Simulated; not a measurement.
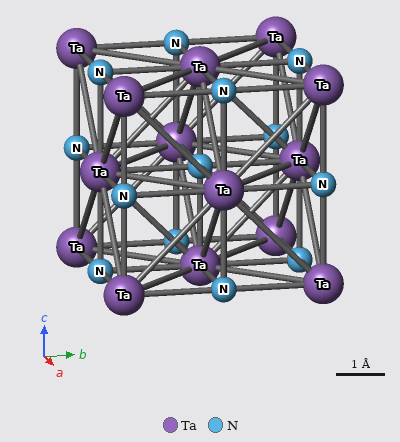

*The input geometry (ball-and-stick view of the cell 4 times as large as that of the calculation, set on its symmetry axes, seen slightly off an axis).*

Geometry relaxation of TaN (part 1 of 2)

TaN (Fm-3m, 2 atoms in the cell), computed with DFT, LDA, PAW with the program's default frozen-core files, scalar-relativistic, no spin polarisation.

The structure was built on a prototype by a generator; it need not be a known phase. It belongs to a series of runs on one base structure; here: bulk cell relaxed.

Output
```
Engine: dft, x86_64-unknown-linux-gnu
Pseudopotentials: kind: paw
Pseudopotential: Ta, paw, valence charge 13, recommended cutoff 420 eV (normal), Ta.paw
Pseudopotential: N, paw, valence charge 5, recommended cutoff 420 eV (normal), N.paw
Functional definition: SPW92
  exchange = slater_x
  correlation = pw_c
Crystal: 2 atoms, lattice volume = 20.000 Å³
Basis set: ecut = 420 eV, 387 PW (Γ)
Bands: 13, of which v1, the nominal top of the filled ones, is band 9 counted from 1 (8 counted from 0)
Symmetry: 48 space group operations
Space group: Fm-3m (ITA 225), of the structure as read, at distance tolerance 2.7e-5 Å
k-points: 165 of 4913
Non-local potential: Ta, projectors of the file, l = 0: 3, l = 1: 2, l = 2: 2, l = 3: 1
Non-local potential: N, projectors of the file, l = 0: 2, l = 1: 2, l = 2: 1
PAW form: soft (Blöchl's): semilocal exchange-correlation on the pseudo side does not see the compensation charge
PAW frozen core: Ta, regenerated for the run's functional, and the local potential with it (the file was generated under x = pbe(κ = 0.804, μ = 0.2195149727645171), c = pbe(β = 0.06672455060314922))
PAW frozen core: N, regenerated for the run's functional, and the local potential with it (the file was generated under x = pbe(κ = 0.804, μ = 0.2195149727645171), c = pbe(β = 0.06672455060314922))
PAW one-centre angular grid: Ta, 590 points (default); XC on 64 Gauss nodes
PAW one-centre angular grid: N, 110 points (default); XC on 64 Gauss nodes
Initial density: superposition of atomic densities (neutral atoms: chi_scale 0, normalization atom), corrected by the library's trained network
Initial wavefunctions: pseudopotential atomic-orbital guess
Functional: x = slater, c = lda
SCF iter   1: F=—  HF=-10058.706373 eV  |F-HF|=—  |Δ(HF+E_count)|=         —  Δρ=1.27e-2  dr2=3.56e-2  ethr=1.77e-3  ⟨swp⟩=5.9  Hψ=25658  notcnv=0  defer=101
automatic band count: the SCF goes on with 17 bands, as 13 were too few: the levels above may hold too much charge
preconditioner: auto → none  [metal: Δε(μ)=0.038 eV  Ē_g=16.194 eV  σ=0.080 eV  W_gap=0.12  n_scr=8 (ndim 8)  ℏωp=26.3 eV  f_vac=0.000  D(μ)=0.68/eV (n_scr^D=0)  sad-step TF]
SCF iter   2: F=—  HF=-10058.702237 eV  |F-HF|=—  |Δ(HF+E_count)|=   4.14e-3  Δρ=9.04e-3  dr2=1.91e-2  ethr=1.98e-4  ⟨swp⟩=1.0  Hψ=4129  notcnv=0  defer=101
SCF iter   3: F=—  HF=-10058.697664 eV  |F-HF|=—  |Δ(HF+E_count)|=   4.57e-3  Δρ=1.54e-3  dr2=5.23e-4  ethr=1.06e-4  ⟨swp⟩=1.3  Hψ=2664  notcnv=0  defer=101
SCF iter   4: F=—  HF=-10058.697453 eV  |F-HF|=—  |Δ(HF+E_count)|=   2.11e-4  Δρ=2.13e-4  dr2=9.12e-6  ethr=2.91e-6  ⟨swp⟩=1.6  Hψ=2803  notcnv=0  defer=101
SCF iter   5: F=—  HF=-10058.697451 eV  |F-HF|=—  |Δ(HF+E_count)|=   2.75e-6  Δρ=2.71e-5  dr2=9.88e-8  ethr=5.06e-8  ⟨swp⟩=2.4  Hψ=3734  notcnv=0  defer=101
SCF iter   6: F=-10058.697451 eV  HF=-10058.697451 eV  |F-HF|=9.28e-11  |Δ(HF+E_count)|=   1.02e-8  Δρ=2.31e-6  dr2=2.51e-10  ethr=5.49e-10  ⟨swp⟩=2.7  Hψ=8829  notcnv=0
SCF 1 converged in 6 iterations: F = -10058.697451 eV  dr2 = 2.51e-10
  greatest PAW one-centre occupation: 1.000 electrons in one spin orbital (limit 2), on the Ta atom at site 0 (counted from 0), in its partial waves of l = 0
relax step   1: F+E_penalty+E_count = -10058.69745055 eV  Δ(F+E_penalty+E_count) = +0.000e0 eV  max|allowed force component| = 6.278e-30 eV/Å  Δτ_max = 0.0000 Å  P = +10.928 GPa  Ω = 20.000 Å³  (6 SCF iters, dr2 threshold 1.00e-7 eV, accepted)
Crystal: 2 atoms, lattice volume = 20.734 Å³
Basis set: ecut = 420 eV, 411 PW (Γ)
Bands: 17, of which v1, the nominal top of the filled ones, is band 9 counted from 1 (8 counted from 0)
Initial density: handed on by an earlier stage of this run
Initial wavefunctions: those handed on with the density
iter 1 solved again at ethr=5.59e-5 eV; its pass at ethr=3.10e-3 eV (dr2=1.01e-2 eV) is discarded
SCF iter   1: F=—  HF=-10058.712980 eV  |F-HF|=—  |Δ(HF+E_count)|=         —  Δρ=6.96e-3  dr2=9.71e-3  ethr=5.59e-5  ⟨swp⟩=1.8  Hψ=16012  notcnv=0
preconditioner: auto → none  [metal: Δε(μ)=0.022 eV  Ē_g=15.764 eV  σ=0.080 eV  W_gap=0.07  n_scr=8 (ndim 8)  ℏωp=25.8 eV  f_vac=0.000  D(μ)=0.71/eV (n_scr^D=0)]
SCF iter   2: F=—  HF=-10058.710947 eV  |F-HF|=—  |Δ(HF+E_count)|=   2.03e-3  Δρ=2.59e-3  dr2=1.59e-3  ethr=5.40e-5  ⟨swp⟩=1.0  Hψ=2805  notcnv=0
SCF iter   3: F=—  HF=-10058.710592 eV  |F-HF|=—  |Δ(HF+E_count)|=   3.55e-4  Δρ=3.26e-4  dr2=2.10e-5  ethr=8.84e-6  ⟨swp⟩=1.1  Hψ=2863  notcnv=0
SCF iter   4: F=—  HF=-10058.710589 eV  |F-HF|=—  |Δ(HF+E_count)|=   2.38e-6  Δρ=4.38e-5  dr2=2.96e-7  ethr=1.17e-7  ⟨swp⟩=1.5  Hψ=3118  notcnv=0
iter 5 did not close the SCF: its close was put off for the readings that it lacked (scf_convergence_deferred on its scf_iter line)
SCF iter   5: F=-10058.710589 eV  HF=-10058.710589 eV  |F-HF|=7.11e-10  |Δ(HF+E_count)|=   3.71e-8  Δρ=5.19e-6  dr2=3.15e-9  ethr=1.64e-9  ⟨swp⟩=2.5  Hψ=3738  notcnv=0
SCF iter   6: F=-10058.710589 eV  HF=-10058.710589 eV  |F-HF|=7.82e-11  |Δ(HF+E_count)|=  3.62e-10  Δρ=8.02e-7  dr2=9.60e-11  ethr=1.75e-11  ⟨swp⟩=1.5  Hψ=7350  notcnv=0
SCF 2 converged in 6 iterations: F = -10058.710589 eV  dr2 = 9.60e-11
relax step   2: F+E_penalty+E_count = -10058.71058917 eV  Δ(F+E_penalty+E_count) = -1.314e-2 eV  max|allowed force component| = 5.374e-30 eV/Å  Δτ_max = 0.0000 Å  P = -3.442 GPa  Ω = 20.734 Å³  energy of the carried Pulay correction = -2.982e-3 eV  (6 SCF iters, dr2 threshold 2.00e-7 eV, accepted)
Crystal: 2 atoms, lattice volume = 20.554 Å³
iter 1 solved again at ethr=3.00e-6 eV; its pass at ethr=3.10e-3 eV (dr2=5.40e-4 eV) is discarded
SCF iter   1: F=—  HF=-10058.713484 eV  |F-HF|=—  |Δ(HF+E_count)|=         —  Δρ=1.62e-3  dr2=5.22e-4  ethr=3.00e-6  ⟨swp⟩=2.9  Hψ=15644  notcnv=0
preconditioner: auto → none  [metal: Δε(μ)=0.042 eV  Ē_g=15.905 eV  σ=0.080 eV  W_gap=0.13  n_scr=8 (ndim 8)  ℏωp=25.9 eV  f_vac=0.000  D(μ)=0.69/eV (n_scr^D=0)]
SCF iter   2: F=—  HF=-10058.713376 eV  |F-HF|=—  |Δ(HF+E_count)|=   1.08e-4  Δρ=5.69e-4  dr2=7.71e-5  ethr=2.90e-6  ⟨swp⟩=1.0  Hψ=2823  notcnv=0
SCF iter   3: F=—  HF=-10058.713355 eV  |F-HF|=—  |Δ(HF+E_count)|=   2.06e-5  Δρ=9.93e-5  dr2=2.18e-6  ethr=4.28e-7  ⟨swp⟩=1.0  Hψ=2820  notcnv=0
iter 4 did not close the SCF: its close was put off for the readings that it lacked (scf_convergence_deferred on its scf_iter line)
SCF iter   4: F=-10058.713355 eV  HF=-10058.713355 eV  |F-HF|=1.92e-8  |Δ(HF+E_count)|=   5.74e-7  Δρ=1.50e-5  dr2=3.23e-8  ethr=1.21e-8  ⟨swp⟩=1.8  Hψ=3170  notcnv=0
iter 5 did not close the SCF: its close was put off for the readings that it lacked (scf_convergence_deferred on its scf_iter line)
SCF iter   5: F=-10058.713355 eV  HF=-10058.713355 eV  |F-HF|=5.00e-10  |Δ(HF+E_count)|=   1.55e-8  Δρ=3.14e-6  dr2=1.19e-9  ethr=1.79e-10  ⟨swp⟩=2.1  Hψ=4145  notcnv=0
SCF iter   6: F=-10058.713355 eV  HF=-10058.713355 eV  |F-HF|=5.28e-11  |Δ(HF+E_count)|=    0.00e0  Δρ=7.14e-7  dr2=6.85e-11  ethr=6.62e-12  ⟨swp⟩=1.3  Hψ=7138  notcnv=0
SCF 3 converged in 6 iterations: F = -10058.713355 eV  dr2 = 6.85e-11
relax step   3: F+E_penalty+E_count = -10058.71335489 eV  Δ(F+E_penalty+E_count) = -2.766e-3 eV  max|allowed force component| = 3.353e-30 eV/Å  Δτ_max = 0.0000 Å  P = -0.152 GPa  Ω = 20.554 Å³  energy of the carried Pulay correction = -2.258e-3 eV  (6 SCF iters, dr2 threshold 2.00e-7 eV, accepted)
Crystal: 2 atoms, lattice volume = 20.545 Å³
iter 1 solved again at ethr=6.30e-9 eV; its pass at ethr=3.10e-3 eV (dr2=1.13e-6 eV) is discarded
SCF iter   1: F=—  HF=-10058.713392 eV  |F-HF|=—  |Δ(HF+E_count)|=         —  Δρ=7.44e-5  dr2=1.09e-6  ethr=6.30e-9  ⟨swp⟩=2.4  Hψ=14901  notcnv=0
preconditioner: auto → none  [metal: Δε(μ)=0.039 eV  Ē_g=15.910 eV  σ=0.080 eV  W_gap=0.12  n_scr=8 (ndim 8)  ℏωp=25.9 eV  f_vac=0.000  D(μ)=0.69/eV (n_scr^D=0)]
SCF iter   2: F=—  HF=-10058.713391 eV  |F-HF|=—  |Δ(HF+E_count)|=   2.30e-7  Δρ=2.61e-5  dr2=1.61e-7  ethr=6.07e-9  ⟨swp⟩=1.0  Hψ=2826  notcnv=0
iter 3 did not close the SCF: its close was put off for the readings that it lacked (scf_convergence_deferred on its scf_iter line)
SCF iter   3: F=-10058.713391 eV  HF=-10058.713391 eV  |F-HF|=3.49e-9  |Δ(HF+E_count)|=   4.20e-8  Δρ=4.50e-6  dr2=4.47e-9  ethr=8.97e-10  ⟨swp⟩=1.0  Hψ=2824  notcnv=0
iter 4 did not close the SCF: its close was put off for the readings that it lacked (scf_convergence_deferred on its scf_iter line)
SCF iter   4: F=-10058.713391 eV  HF=-10058.713391 eV  |F-HF|=4.73e-11  |Δ(HF+E_count)|=   1.19e-9  Δρ=6.80e-7  dr2=6.62e-11  ethr=2.48e-11  ⟨swp⟩=1.8  Hψ=3148  notcnv=0
iter 5 did not close the SCF: its close was put off for the readings that it lacked (scf_convergence_deferred on its scf_iter line)
SCF iter   5: F=-10058.713391 eV  HF=-10058.713391 eV  |F-HF|=3.64e-12  |Δ(HF+E_count)|=  3.27e-11  Δρ=1.38e-7  dr2=2.30e-12  ethr=1.00e-12  ⟨swp⟩=2.4  Hψ=3954  notcnv=0
SCF iter   6: F=-10058.713391 eV  HF=-10058.713391 eV  |F-HF|=3.64e-12  |Δ(HF+E_count)|=  5.46e-12  Δρ=2.87e-8  dr2=1.10e-13  ethr=1.00e-12  ⟨swp⟩=1.0  Hψ=6270  notcnv=0
SCF 4 converged in 6 iterations: F = -10058.713391 eV  dr2 = 1.10e-13
relax step   4: F+E_penalty+E_count = -10058.71339124 eV  Δ(F+E_penalty+E_count) = -3.636e-5 eV  max|allowed force component| = 2.261e-29 eV/Å  Δτ_max = 0.0000 Å  P = -0.001 GPa  Ω = 20.545 Å³  energy of the carried Pulay correction = -2.225e-3 eV  (6 SCF iters, dr2 threshold 5.74e-8 eV, accepted)
Initial wavefunctions: pseudopotential atomic-orbital guess (no wavefunctions were taken with the density)
iter 1 solved again at ethr=2.62e-8 eV; its pass at ethr=3.10e-3 eV (dr2=4.71e-6 eV) is discarded
SCF iter   1: F=—  HF=-10058.715951 eV  |F-HF|=—  |Δ(HF+E_count)|=         —  Δρ=3.45e-4  dr2=1.87e-6  ethr=2.62e-8  ⟨swp⟩=3.2  Hψ=21583  notcnv=0
SCF iter   2: F=—  HF=-10058.715957 eV  |F-HF|=—  |Δ(HF+E_count)|=   6.24e-6  Δρ=1.67e-4  dr2=3.18e-7  ethr=1.04e-8  ⟨swp⟩=1.3  Hψ=3061  notcnv=0
SCF iter   3: F=—  HF=-10058.715959 eV  |F-HF|=—  |Δ(HF+E_count)|=   1.61e-6  Δρ=1.55e-5  dr2=2.81e-9  ethr=1.77e-9  ⟨swp⟩=1.9  Hψ=3464  notcnv=0
SCF iter   4: F=—  HF=-10058.715959 eV  |F-HF|=—  |Δ(HF+E_count)|=   1.50e-8  Δρ=5.92e-7  dr2=2.10e-11  ethr=1.56e-11  ⟨swp⟩=1.6  Hψ=3370  notcnv=0
iter 5 did not close the SCF: its close was put off for the readings that it lacked (scf_convergence_deferred on its scf_iter line)
SCF iter   5: F=-10058.715959 eV  HF=-10058.715959 eV  |F-HF|=1.82e-12  |Δ(HF+E_count)|=  1.27e-11  Δρ=7.86e-8  dr2=3.18e-13  ethr=1.00e-12  ⟨swp⟩=1.1  Hψ=2825  notcnv=0
iter 6 did not close the SCF: its close was put off for the readings that it lacked (scf_convergence_deferred on its scf_iter line)
SCF iter   6: F=-10058.715959 eV  HF=-10058.715959 eV  |F-HF|=5.46e-12  |Δ(HF+E_count)|=  1.82e-12  Δρ=1.14e-8  dr2=2.50e-14  ethr=1.00e-12  ⟨swp⟩=1.0  Hψ=2805  notcnv=0
iter 7 did not close the SCF: its close was put off for the readings that it lacked (scf_convergence_deferred on its scf_iter line)
SCF iter   7: F=-10058.715959 eV  HF=-10058.715959 eV  |F-HF|=1.82e-12  |Δ(HF+E_count)|=  1.82e-12  Δρ=1.61e-9  dr2=3.20e-16  ethr=1.00e-12  ⟨swp⟩=1.0  Hψ=2805  notcnv=0
iter 8 did not close the SCF: its close was put off for the readings that it lacked (scf_convergence_deferred on its scf_iter line)
SCF iter   8: F=-10058.715959 eV  HF=-10058.715959 eV  |F-HF|=3.64e-12  |Δ(HF+E_count)|=  7.28e-12  Δρ=4.38e-10  dr2=3.94e-17  ethr=1.00e-12  ⟨swp⟩=1.0  Hψ=2805  notcnv=0
SCF iter   9: F=-10058.715959 eV  HF=-10058.715959 eV  |F-HF|=5.46e-12  |Δ(HF+E_count)|=  5.46e-12  Δρ=3.01e-11  dr2=8.20e-20  ethr=1.00e-12  ⟨swp⟩=1.9  Hψ=6580  notcnv=0
SCF 5 converged in 9 iterations: F = -10058.715959 eV  dr2 = 8.20e-20
relax step   5: F+E_penalty+E_count = -10058.71595867 eV  Δ(F+E_penalty+E_count) = -2.567e-3 eV  max|allowed force component| = 2.209e-29 eV/Å  Δτ_max = 0.0000 Å  P = +0.180 GPa  Ω = 20.545 Å³  stress off target by 1.80e-1 GPa  SCF on the basis re-selected at this cell (its energy is not comparable with the rows above)  (9 SCF iters)
basis re-selected at this cell: Δ(F+E_penalty+E_count) = -2.567e-3 eV, ΔP = +0.181 GPa vs the last step (what re-selecting the basis moved, of the pressure what is left beyond the Pulay correction that the steps carried, after the strain that the cell walked since its last selection, with what the two solves' SCF thresholds leave and, on support functions, any second-order correction that the steps lacked; it is no measure of the basis error at this ecutwfc). This SCF's stress stands 1.80e-1 GPa from its target on what of the cell is left free (relax.cell.stress_tol is 5.00e-2 GPa) and its largest allowed force component is 2.21e-29 eV/Å (relax.f_tol is 5.00e-3 eV/Å): not within both, so this SCF does not close the relaxation
Crystal: 2 atoms, lattice volume = 20.555 Å³
iter 1 solved again at ethr=8.83e-9 eV; its pass at ethr=3.10e-3 eV (dr2=1.59e-6 eV) is discarded
```

The run behind this (2 atoms in its input) took 5.5 s (wall time) on 2 threads of Intel Xeon 6975P-C (Granite Rapids), with a peak memory of 0.41 GiB. Command: `dft run input.yaml --threads 2 --pin off --max-ram 4096MiB --backend cpu --events-out ev --progress --plain --runs-dir out`. The host was shared with other jobs. The program was a development build.
